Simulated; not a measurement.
C2NZn (charge −1, triplet)

The calculation's input:

```
crystal:
  periodic: [false, false, false]
  atoms:
    - {symbol: C, position_ang: [0.544048, -0.603861, -0.248003]}
    - {symbol: C, position_ang: [-0.769152, -0.541029, 0.101289]}
    - {symbol: N, position_ang: [1.675127, -0.724107, -0.623809]}
    - {symbol: Zn, position_ang: [-1.462482, 0.639488, 1.586213]}
basis:
  gaussian:
    orbitals: def2-TZVPD
total_charge: -1
magnetization:
  spin_polarized: true
  initial_magnetization: 2
hamiltonian:
  xc: pbe0
output: {forces: true, orbitals: {seedname: orbitals}}
```

Command:

```sh
dft run input.yaml --threads 1 --pin off --max-ram 2610MiB --events-out events.jsonl --progress --plain --runs-dir runs
```

Geometry: PBE0-D3(BJ)/def2-SVPD.

Method: isolated molecule in a Gaussian basis; Kohn-Sham density functional theory, functional PBE0.

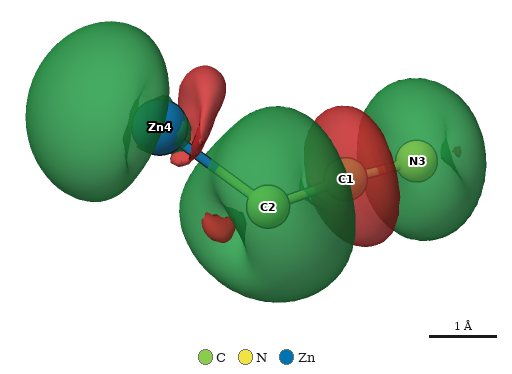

Figure 1. Isosurfaces of the spin density at +0.015 (green) and −0.015 e/Å³ (red), seen at a tilt.

Question: Which atoms carry the spin?

Answer: The unpaired spin (2 electrons) lies mostly on C2 (about 0.9), N3 (about 0.5) and Zn4 (about 0.5), in electrons by Hirshfeld's partition.

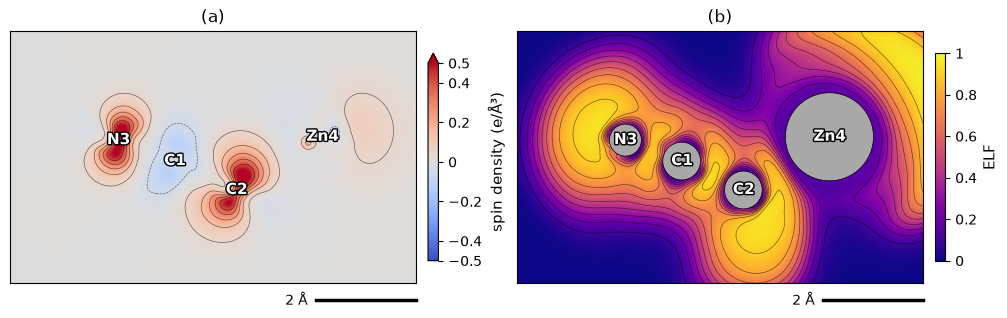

Figure 2. (a) spin density; (b) ELF on the molecular plane. Grey discs cover the atomic cores in the ELF map.

Question: What does the map show?

Answer: Atoms in the plane: C, N and Zn. C–N (1.20 Å): the ELF peaks at about 0.90 between the atoms (a short, multiple covalent bond). C–C (1.36 Å): the ELF peaks at about 0.95 between the atoms, as expected for localised, covalent bonding. C–Zn (2.02 Å): the ELF peaks at about 0.85 in the valence shell of C, 0.7 Å from its nucleus, and is about 0.30 at the midpoint. The ELF also peaks beside C2 and N3, away from the bonds: non-bonding electrons, paired or unpaired.

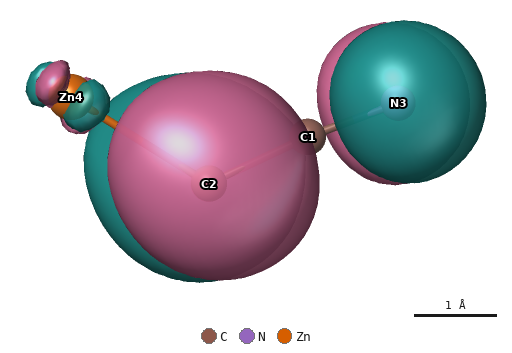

Figure 3. The HOMO−1 (α) at ±0.08 Å⁻³ᐟ² (teal and pink are the two phases), seen at an oblique angle.

Question: Describe this orbital and give its energy.

Answer: Its weight (Hirshfeld) is mainly on C2 (about 50 %), N3 (about 30 %), C1 (about 15 %) and Zn4 (about 10 %); it changes sign across the molecular plane (π type); π-antibonding (a node) across C1–N3. Its energy is −1.71 eV.

Timing: the run behind this (4 atoms in its input) took 16 s (wall time) on one thread of Arm Neoverse V2. The host was shared, so the time is rough. The program was a development build.
